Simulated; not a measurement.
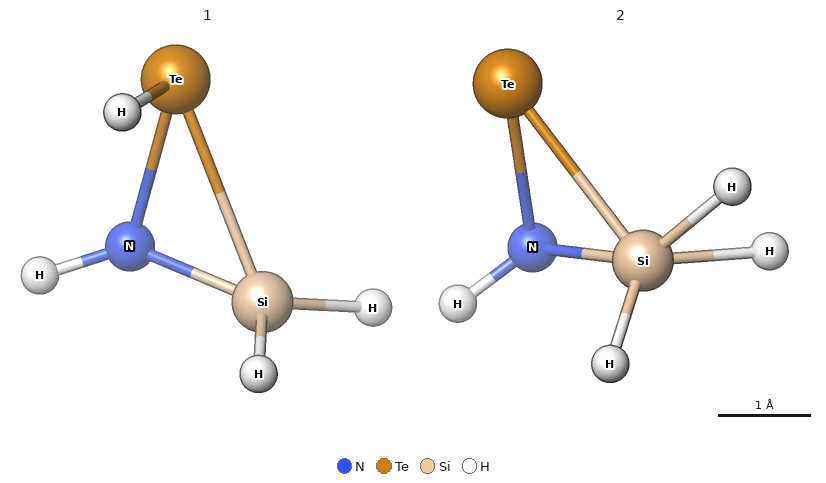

Two geometries of SiNH4Te (charge +1), drawn at one scale. One is the start of a relaxation, the other its converged end. A ball-and-stick model, seen at a tilt.

Method: RKS PBE-D4/def2-SVP. (force threshold 0.03 eV/Å; at most 250 steps)

Which of the two is the end point?

Answer. Structure 1 is the relaxed one. The largest move after the best rigid fit is that of an H atom, 2.40 Å. By element the largest moves are H 2.40 Å, Te 0.88 Å, Si 0.69 Å, N 0.25 Å. Among the contacts that change: H–Si 1.420 → 3.108 Å, H–Te 2.802 → 1.703 Å, Si–Te 2.426 → 2.606 Å, N–Si 1.829 → 1.733 Å. New bonds form: H–Te (2.80 → 1.70 Å). Bonds break: H–Si (1.42 → 3.11 Å). Among the angles between lasting bonds that change: Si–N–H 119.8° → 132.4°, N–Si–H 110.6° → 121.9°, Te–N–Si 73.8° → 84.8°. Among other motions, torsion angles change about N–Te by about 20°. The energy falls by 331.1 kJ/mol in 18 geometry steps. The largest force component goes from 4.4 to 0.021 eV/Å.

Cost: the run behind this (7 atoms in its input) took 21 s of wall time on 2 threads of Arm Neoverse V2. The command was `dft run in.yaml --threads 2 --pin off --events-out ev --progress --plain --max-ram 4352MiB`. The host was shared, so the time is rough. The program was a development build.
